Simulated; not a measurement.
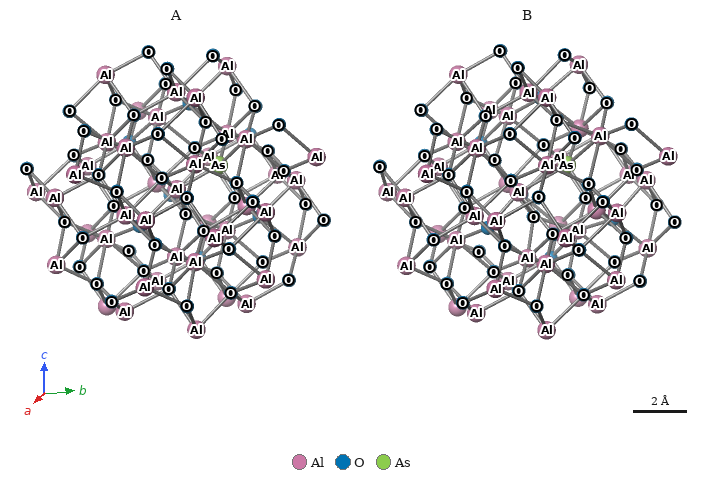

Two geometries of a defect cell of composition Al48O71As (cell charge −1), drawn at one scale. One is the start of a relaxation, the other its converged end. A ball-and-stick model of the atoms within 5.8 Å of the atom that moves most (axes of the cell of the calculation (origin shifted)), seen slightly off an axis.

Theory: DFT, PBEsol, PAW, plane waves. (plane-wave cutoff 420 eV; k-point mesh 1 × 1 × 1; mesh shifted by (0.25, 0.25, 0.25); no spin polarisation; atoms relaxed in a fixed cell; force threshold 0.03 eV/Å; at most 80 steps)

Which of the two is the end point?

Structure B is the relaxed one. The atoms of the start lie slightly off their symmetric places, so part of the fall in energy undoes that. The energy falls by 7.435 eV per cell of the calculation in 6 geometry steps. Largest force component: 11 eV/Å at the start, 0.026 eV/Å at the end. The atom that moves furthest is an Al atom (0.37 Å roughly along [0 −3 −1]). By element the largest moves are Al 0.37 Å, O 0.23 Å, As 0.15 Å. The cell doesn't change. Near-neighbour distances that change, for instance: Al–As 1.832 → 2.131 Å, Al–As 1.854 → 2.130 Å, Al–As 1.971 → 2.218 Å, Al–O 1.964 → 2.193 Å. Among the angles between lasting bonds that change: O–Al–O 88.5° → 100.1°, O–Al–O 99.4° → 110.8°, Al–O–Al 130.8° → 140.9°. Cost: 10 s on 1 × NVIDIA GB300 Max-Q with 8 threads of Arm Neoverse-V2, peak memory 2.1 GiB.

Limits of the set-up: the cell is charged, on a uniform background, and energies carry no finite-size correction.
